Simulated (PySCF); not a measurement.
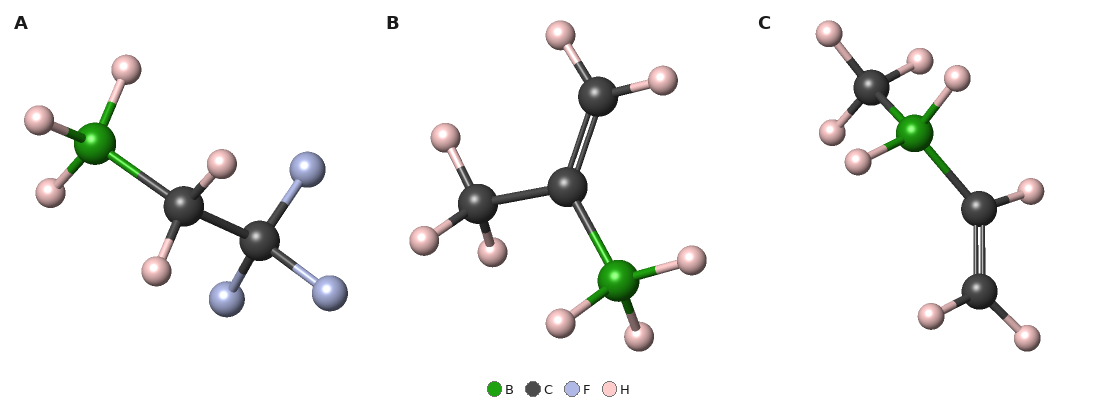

Source: calculation with PySCF.

Charge −1, singlet.

> Which panel belongs to which SMILES?
(1) [BH3-]C(=C)C
(2) C=C[BH2-]C
(3) [BH3-]CC(F)(F)F

A is (3), B is (1), C is (2).

Run times: 3 timed runs behind this (inputs of 11 to 12 atoms) needed 9.7 to 23 s of wall time each, on one thread (processor not recorded).
